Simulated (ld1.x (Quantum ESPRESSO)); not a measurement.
# A PAW potential for Er, from input to tests

Task: generate the file, and judge it by its errors in other configurations, its logarithmic derivatives, its ghosts and its cutoff.

The numbers are computed with ld1.x (Quantum ESPRESSO) 7.5 (PBE, scalar-relativistic, spin-unpolarised reference atom).

15 further runs of the same task are left out: 9 that didn't finish, 6 set aside as unsound or not needed.

## Step 1: The design

The settings as typed:

```
element                 : erbium (Er, Z = 68)
type                    : PAW
frozen core             : [Kr] 4d10
valence charge          : 22
reference configuration : 4f12 5s2 5p6 5d0 6s1.5 6p0.5
partial waves           : 5s (bound): rcut 2.15, rcutus 2.30 bohr; 6s (bound): rcut 2.15, rcutus 2.30 bohr; 5p (bound): rcut 2.00, rcutus 2.20 bohr; 6p (bound): rcut 2.00, rcutus 2.20 bohr; 5d (bound, empty): rcut 1.95, rcutus 2.30 bohr; 5d channel at 1.9 Ry: rcut 1.95, rcutus 2.30 bohr; 4f (bound): rcut 0.60, rcutus 0.70 bohr; 4f channel at 0.75 Ry: rcut 0.60, rcutus 0.70 bohr
local potential         : all-electron potential smoothed inside 2.05 bohr (lloc = -1)
core correction         : Bessel-smoothed model core inside 0.45 bohr
augmentation charge     : PSQ, inside the norm-conserving radii
```

An earlier all-electron run gives the scale for the radii.

All-electron outer shells of the reference configuration (PBE, scalar-relativistic, ld1.x):

```tsv
shell	level (eV)	outermost node (bohr)	outermost maximum (bohr)
4p	-315.32	0.27	0.49
4d	-166.12	0.25	0.51
5s	-52.66	0.60	1.11
5p	-27.18	0.65	1.28
6s	-4.28	1.52	3.34
4f	-3.91	–	0.51
6p	-1.48	1.86	4.68
5d	-1.46	0.73	2.08
```

## Step 2: Generation

Input file Er.in:

```
 &input
   title='Er', zed=68., rel=1, dft='PBE', iswitch=3,
   config='[Xe] 4f12 5d0 6s1.5 6p0.5',
   nld=4, rlderiv=2.50, eminld=-6.0, emaxld=5.0, deld=0.02
 /
 &inputp
   pseudotype=3, lpaw=.true., tm=.true., lloc=-1, rcloc=2.05,
   nlcc=.true., new_core_ps=.true., rcore=0.45,
   which_augfun='PSQ', rmatch_augfun_nc=.true.,
   file_pseudopw='Er.UPF', file_wfcaegen='ae.wfc', file_wfcncgen='nc.wfc', file_beta='beta', file_chi='chi', file_wfcusgen='us.wfc'
 /
8
5S  1  0   2.00   0.00  2.15  2.30  0.0
6S  2  0   1.50   0.00  2.15  2.30  0.0
5P  2  1   6.00   0.00  2.00  2.20  0.0
6P  3  1   0.50   0.00  2.00  2.20  0.0
5D  3  2   0.00   0.00  1.95  2.30  0.0
5D  3  2   0.00   1.90  1.95  2.30  0.0
4F  4  3  12.00   0.00  0.60  0.70  0.0
4F  4  3   0.00   0.75  0.60  0.70  0.0
 &test
   configts(1)='4f12 5s2 5p6 5d0 6s1.5 6p0.5'
 /
```

Started as:

```console
$ ld1.x < Er.in > Er.out
```

Output in Er.out (without the banner and most projector matrices):

```text
     Program LD1 v.7.5
     --------------------------- All-electron run ----------------------------

     Er
     scalar relativistic calculation

     atomic number is 68.00
     dft =PBE   lsd =0 sic =0 latt =0  beta=0.20 tr2=1.0E-14
     Exchange-correlation= PBE
                           (   1   4   3   4   0   0   0)
     mesh =1267 r(mesh) = 100.03222 a.u. xmin = -7.00 dx = 0.01250
     1 Ry =  13.60569312 eV, c = 137.03599908

     n l     nl                  e(Ry)          e(Ha)          e(eV)
     1 0     1S 1( 2.00)     -4217.1962     -2108.5981    -57377.8779
     2 0     2S 1( 2.00)      -708.5121      -354.2561     -9639.7984
     2 1     2P 1( 6.00)      -626.5984      -313.2992     -8525.3054
     3 0     3S 1( 2.00)      -158.7930       -79.3965     -2160.4893
     3 1     3P 1( 6.00)      -133.8803       -66.9401     -1821.5339
     4 0     4S 1( 2.00)       -31.3670       -15.6835      -426.7703
     4 1     4P 1( 6.00)       -23.1759       -11.5879      -315.3241
     3 2     3D 1(10.00)      -102.7209       -51.3604     -1397.5887
     5 0     5S 1( 2.00)        -3.8706        -1.9353       -52.6626
     5 1     5P 1( 6.00)        -1.9976        -0.9988       -27.1792
     4 2     4D 1(10.00)       -12.2095        -6.1047      -166.1187
     4 3     4F 1(12.00)        -0.2874        -0.1437        -3.9108
     5 2     5D 1( 0.00)        -0.1073        -0.0536        -1.4595
     6 0     6S 1( 1.50)        -0.3146        -0.1573        -4.2797
     6 1     6P 1( 0.50)        -0.1090        -0.0545        -1.4825

     final scf error:  8.0E-15 reached in  39 iterations

     Etot =  -26172.644859 Ry,  -13086.322429 Ha, -356096.974168 eV

     Ekin =   28379.474871 Ry,   14189.737436 Ha,  386122.426088 eV
     Encl =  -64233.698977 Ry,  -32116.849488 Ha, -873943.996433 eV
     Eh   =   10236.796350 Ry,    5118.398175 Ha,  139278.709700 eV
     Exc  =    -555.217103 Ry,    -277.608552 Ha,   -7554.113523 eV

     normalization and overlap integrals

     s(1S/1S) =  1.000000  <r> =   0.0204  <r2> =    0.0006  r(max) =   0.0128
     s(2S/2S) =  1.000000  <r> =   0.0865  <r2> =    0.0088  r(max) =   0.0728
     s(2P/2P) =  1.000000  <r> =   0.0767  <r2> =    0.0072  r(max) =   0.0596
     s(3S/3S) =  1.000000  <r> =   0.2253  <r2> =    0.0580  r(max) =   0.2081
     s(3P/3P) =  1.000000  <r> =   0.2245  <r2> =    0.0584  r(max) =   0.2030
     s(4S/4S) =  1.000000  <r> =   0.5081  <r2> =    0.2915  r(max) =   0.4750
     s(4P/4P) =  1.000000  <r> =   0.5391  <r2> =    0.3307  r(max) =   0.4931
     s(3D/3D) =  1.000000  <r> =   0.2038  <r2> =    0.0487  r(max) =   0.1662
     s(5S/5S) =  1.000000  <r> =   1.2531  <r2> =    1.7702  r(max) =   1.1113
     s(5P/5P) =  1.000000  <r> =   1.4955  <r2> =    2.5537  r(max) =   1.2751
     s(4D/4D) =  1.000000  <r> =   0.5838  <r2> =    0.3958  r(max) =   0.5120
     s(4F/4F) =  1.000000  <r> =   0.8308  <r2> =    0.9683  r(max) =   0.5120
     s(5D/5D) =  1.000000  <r> =   3.4393  <r2> =   15.3931  r(max) =   2.0761
     s(6S/6S) =  1.000000  <r> =   3.9639  <r2> =   17.9315  r(max) =   3.3384
     s(6P/6P) =  1.000000  <r> =   5.7493  <r2> =   38.2590  r(max) =   4.6786

     ------------------------ End of All-electron run ------------------------

     --------------------- Generating PAW atomic setup --------------------

      Generating local potential from pseudized AE potential:
      Matching radius rcloc =   2.0500

      Local pseudo, rcloc= 2.025 Estimated cut-off energy=     6.09 Ry

      Computing core charge for nlcc:

       r > 0.45 : true rho core
      Core charge pseudized with two Bessel functions
      Integrated core pseudo-charge :  21.05
      Wfc-us  5S rcutus= 2.294  Estimated cut-off energy=    10.79 Ry
      Wfc-us  6S rcutus= 2.294  Estimated cut-off energy=    21.99 Ry
      Wfc-us  5P rcutus= 2.183  Estimated cut-off energy=    17.61 Ry
      Wfc-us  6P rcutus= 2.183  Estimated cut-off energy=    31.47 Ry
      Wfc-us  5D rcutus= 2.294  Estimated cut-off energy=    21.19 Ry
      Wfc-us  5D rcutus= 2.294  Estimated cut-off energy=    32.50 Ry
      Wfc-us  4F rcutus= 0.709  Estimated cut-off energy=   308.65 Ry
      Wfc-us  4F rcutus= 0.709  Estimated cut-off energy=   312.32 Ry

     Required augmentation: PSQ   radius:    2.300000

     Q pseudized with Bessel functions
     Expected ecutrho=    1810.2398 due to l1=  3   l2=  3

     Estimated PAW energy = -885.940086 Ryd

     The PAW screened D coefficients
     2.26918     2.71079     0.00000     0.00000     0.00000     0.00000
     0.00000     0.00000
     2.71079     1.61445     0.00000     0.00000     0.00000     0.00000
     0.00000     0.00000
     0.00000     0.00000     0.22802     0.26213     0.00000     0.00000
     0.00000     0.00000
     0.00000     0.00000     0.26213     0.06285     0.00000     0.00000
     0.00000     0.00000
     0.00000     0.00000     0.00000     0.00000     0.01342     0.03744
     0.00000     0.00000
     0.00000     0.00000     0.00000     0.00000     0.03744     0.04561
     0.00000     0.00000
     0.00000     0.00000     0.00000     0.00000     0.00000     0.00000
   -21.18844   -14.37930
     0.00000     0.00000     0.00000     0.00000     0.00000     0.00000
   -14.37930    -9.82867

     The PAW descreened D coefficients (US)
     2.72554     0.35400     0.00000     0.00000     0.00000     0.00000
     0.00000     0.00000
     0.35400     0.08517     0.00000     0.00000     0.00000     0.00000
     0.00000     0.00000
     0.00000     0.00000     0.69014     2.04212     0.00000     0.00000
     0.00000     0.00000
     0.00000     0.00000     2.04212    -0.33928     0.00000     0.00000
     0.00000     0.00000
     0.00000     0.00000     0.00000     0.00000     0.07683     0.08810
     0.00000     0.00000
     0.00000     0.00000     0.00000     0.00000     0.08810    -0.01496
     0.00000     0.00000
     0.00000     0.00000     0.00000     0.00000     0.00000     0.00000
   -17.70826   -11.71442
     0.00000     0.00000     0.00000     0.00000     0.00000     0.00000
   -11.71442    -7.57492

     ------------------- End of pseudopotential generation -------------------

     [... the all-electron block is printed once more ...]


     Computing logarithmic derivative in   2.48870
     Computing logarithmic derivative in   2.48870
     Computing the partial wave expansion
     R is outside the sphere for l=    0 j= 0.00
     R is outside the sphere for l=    0 j= 0.00
     R is outside the sphere for l=    1 j= 0.00
     R is outside the sphere for l=    1 j= 0.00
     R is outside the sphere for l=    2 j= 0.00
     R is outside the sphere for l=    2 j= 0.00
     R is outside the sphere for l=    3 j= 0.00
     R is outside the sphere for l=    3 j= 0.00

     ---------------------- Testing the pseudopotential ----------------------

     Er
     scalar relativistic calculation

     atomic number is 68.00   valence charge is 22.00
     dft = SLA  PW   PBX  PBC   lsd =0 sic =0 latt =0  beta=0.20 tr2=1.0E-14
     mesh =1267 r(mesh) = 100.03222 xmin = -7.00 dx = 0.01250

     n l     nl             e AE (Ry)        e PS (Ry)    De AE-PS (Ry)
     4 3     4F   1(12.00)       -0.28744       -0.28761        0.00018
     1 0     5S   1( 2.00)       -3.87063       -3.87077        0.00014
     2 1     5P   1( 6.00)       -1.99764       -1.99776        0.00013
     3 2     5D   1( 0.00)       -0.10727       -0.10734        0.00006
     2 0     6S   1( 1.50)       -0.31455       -0.31459        0.00004
     3 1     6P   1( 0.50)       -0.10896       -0.10899        0.00003

     eps = 3.8E-15  iter = 18

     Etot =  -26172.644859 Ry,  -13086.322429 Ha, -356096.974168 eV
     Etotps =  -885.940111 Ry,    -442.970055 Ha,  -12053.829270 eV

     Ekin =     716.128523 Ry,     358.064261 Ha,    9743.424914 eV
     Encl =   -1418.877945 Ry,    -709.438973 Ha,  -19304.817899 eV
     Ehrt =     372.026130 Ry,     186.013065 Ha,    5061.673358 eV
     Ecxc =    -555.216818 Ry,    -277.608409 Ha,   -7554.109643 eV
     (Ecc =     -72.764453 Ry,     -36.382227 Ha,    -990.010823 eV)

     ---------------------- End of pseudopotential test ----------------------
```

Wall time 2.6 s (1 thread of Neoverse-V1, shared host). This counts the later configuration tests of the new file too.

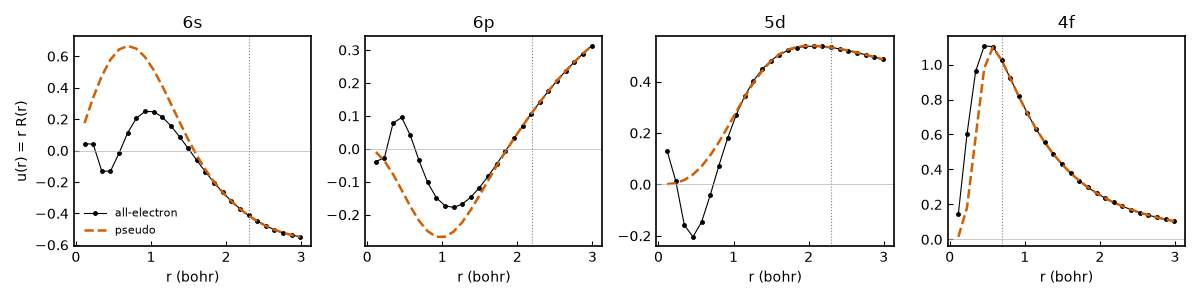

Bound waves of the atom and their pseudo partners (6s, 6p, 5d, 4f), with the matching radii dotted. The curves join 26 sampled radii, too few to resolve the innermost nodes.

## Step 3: Configuration tests

Input file Er.test.in:

```
 &input
   title='Er', zed=68., rel=1, dft='PBE', iswitch=2,
   config='[Xe] 4f12 5d0 6s1.5 6p0.5'
 /
 &test
   file_pseudo='Er.UPF', nconf=8,
   configts(1)='4f12 5s2 5p6 5d0 6s1.5 6p0.5',
   configts(2)='4f12 5s2 5p6 5d0 6s2 6p0',
   configts(3)='4f12 5s2 5p6 5d0 6s1 6p0',
   configts(4)='4f12 5s2 5p6 5d0 6s0 6p0',
   configts(5)='4f12 5s1 5p6 5d0 6s2 6p0',
   configts(6)='4f12 5s2 5p6 5d1 6s0 6p0',
   configts(7)='4f12 5s2 5p6 5d1 6s1 6p0',
   configts(8)='4f13 5s2 5p6 5d0 6s0 6p0'
 /
```

Started as:

```console
$ ld1.x < Er.test.in > Er.test.out
```

Er.test.out, the pseudopotential blocks:

```text
     ---------------------- Testing the pseudopotential ----------------------

     Er
     scalar relativistic calculation

     atomic number is 68.00   valence charge is 22.00
     dft =SLA  PW   PBX  PBC   lsd =0 sic =0 latt =0  beta=0.20 tr2=1.0E-14
     mesh =1267 r(mesh) = 100.03222 xmin = -7.00 dx = 0.01250

     n l     nl             e AE (Ry)        e PS (Ry)    De AE-PS (Ry)
     4 3     4F   1(12.00)       -0.28744       -0.28761        0.00018
     1 0     5S   1( 2.00)       -3.87063       -3.87077        0.00014
     2 1     5P   1( 6.00)       -1.99764       -1.99776        0.00013
     3 2     5D   1( 0.00)       -0.10727       -0.10734        0.00006
     2 0     6S   1( 1.50)       -0.31455       -0.31459        0.00004
     3 1     6P   1( 0.50)       -0.10896       -0.10899        0.00003

     eps = 5.7E-15  iter = 18

     Etot =  -26172.644859 Ry,  -13086.322429 Ha, -356096.974168 eV
     Etotps =  -885.940110 Ry,    -442.970055 Ha,  -12053.829256 eV

     Ekin =     716.128522 Ry,     358.064261 Ha,    9743.424911 eV
     Encl =   -1418.877943 Ry,    -709.438972 Ha,  -19304.817876 eV
     Ehrt =     372.026130 Ry,     186.013065 Ha,    5061.673352 eV
     Ecxc =    -555.216818 Ry,    -277.608409 Ha,   -7554.109642 eV
     (Ecc =     -72.764453 Ry,     -36.382227 Ha,    -990.010823 eV)

     ---------------------- End of pseudopotential test ----------------------

     ---------------------- Testing the pseudopotential ----------------------

     Er
     [...]
     n l     nl             e AE (Ry)        e PS (Ry)    De AE-PS (Ry)
     4 3     4F   1(12.00)       -0.23043       -0.23459        0.00416
     1 0     5S   1( 2.00)       -3.81161       -3.81348        0.00186
     2 1     5P   1( 6.00)       -1.93906       -1.94085        0.00178
     3 2     5D   1( 0.00)       -0.06717       -0.06758        0.00041
     2 0     6S   1( 2.00)       -0.28155       -0.28148       -0.00008
     3 1     6P   1( 0.00)       -0.08328       -0.08346        0.00018

     eps = 6.6E-15  iter = 22

     Etot =  -26172.745710 Ry,  -13086.372855 Ha, -356098.346315 eV
     Etotps =  -886.040948 Ry,    -443.020474 Ha,  -12055.201233 eV
     dEtot_ae =      -0.100851 Ry
     dEtot_ps =      -0.100839 Ry,   Delta E=      -0.000012 Ry

     [...]
     ---------------------- End of pseudopotential test ----------------------

     ---------------------- Testing the pseudopotential ----------------------

     Er
     [...]
     n l     nl             e AE (Ry)        e PS (Ry)    De AE-PS (Ry)
     4 3     4F   1(12.00)       -0.71428       -0.71183       -0.00245
     1 0     5S   1( 2.00)       -4.30073       -4.29981       -0.00092
     2 1     5P   1( 6.00)       -2.42710       -2.42622       -0.00088
     3 2     5D   1( 0.00)       -0.48993       -0.48970       -0.00023
     2 0     6S   1( 1.00)       -0.66574       -0.66594        0.00020
     3 1     6P   1( 0.00)       -0.40271       -0.40260       -0.00011

     eps = 8.3E-17  iter = 28

     Etot =  -26172.276656 Ry,  -13086.138328 Ha, -356091.964506 eV
     Etotps =  -885.571712 Ry,    -442.785856 Ha,  -12048.816947 eV
     dEtot_ae =       0.368203 Ry
     dEtot_ps =       0.368398 Ry,   Delta E=      -0.000195 Ry

     [...]
     ---------------------- End of pseudopotential test ----------------------
```

5 tests gave no usable energy difference (4f12 5s2 5p6 5d0 6s0 6p0; 4f12 5s1 5p6 5d0 6s2 6p0; 4f12 5s2 5p6 5d1 6s0 6p0; 4f12 5s2 5p6 5d1 6s1 6p0; others); the test run stopped with "negative rho".

The tests as a table, with energies relative to 4f12 5s2 5p6 5d0 6s1.5 6p0.5.

| valence configuration | charge | ΔE all-electron (eV) | error AE − PS (meV) |
| --- | --- | --- | --- |
| 4f12 5s2 5p6 5d0 6s2 6p0 | 0 | -1.372 | -0.2 |
| 4f12 5s2 5p6 5d0 6s1 6p0 | +1 | 5.010 | -2.7 |

## Step 4: Logarithmic derivatives

Taken from the files of the generation run. The phase is arctan(r·u′/u) with u = r·R, unwrapped, with energies in Ry. A pole is an energy at which the radial function vanishes at the test radius. The pseudo phase is shifted by a multiple of π to meet the all-electron one at the reference energy. Levels narrower than the energy grid can be missing from the poles. Left out: p, where the overlap operator is not positive , so their phases aren't trusted. The last column is the largest difference on the grid between −1 and +1 Ry.

```tsv
channel	radius (bohr)	reference (Ry)	poles AE	poles PS	window around the reference with phases within 0.05 rad (Ry)	largest difference near zero (rad)
s	2.49	-0.31	-3.73, 4.39	-3.73, 4.56	the whole range	0.005
d	2.49	-0.11	1.32	1.32	below 4.6	0.000
f	2.49	-0.29	-0.23, 4.95	-0.23, 4.97	the whole range	0.002
```

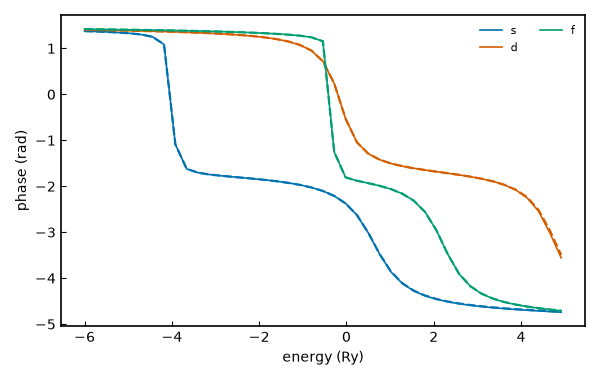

All-electron (solid) and pseudo (dashed) phases against energy.

## Step 5: Cutoff and ghost test in a Bessel basis

A separate test, outside the generator: the pseudo-atom's Hamiltonian at the reference potential is diagonalised in spherical Bessel functions j_l(qr) that vanish at 20 bohr, with q² up to the cutoff.

No cutoffs are read. The overlap operator is not positive in p (lowest eigenvalue -0.178), so the test is not defined there. The ghost test is not conclusive.

## Step 6: Outcome

| quantity | value |
| --- | --- |
| cutoffs | not determined |
| bound ghosts | not determined |
| largest test error (AE − PS) | -2.7 meV, for 4f12 5s2 5p6 5d0 6s1 6p0 (5 tests unsolved) |
| largest phase difference near zero energy, channels read | 0.005 rad |
| lowest eigenvalue of the overlap (Bessel basis) | -0.178 (p) |
| density cutoff estimated by the generator | 1810 Ry |

The overlap operator is not positive definite in p, so a plane-wave run would break down once the basis is large enough. By total energies transferability is very good where solved: the largest error is 2.7 meV on 5.0 eV, for 4f12 5s2 5p6 5d0 6s1 6p0. The test run broke off, so later configurations gave nothing; the verdict rests on few tests. No cutoffs are read. Ghosts could not be judged. Near zero energy the phases of the channels with partial waves that could be evaluated agree within 0.005 rad. All of this concerns the isolated atom, not yet a solid.
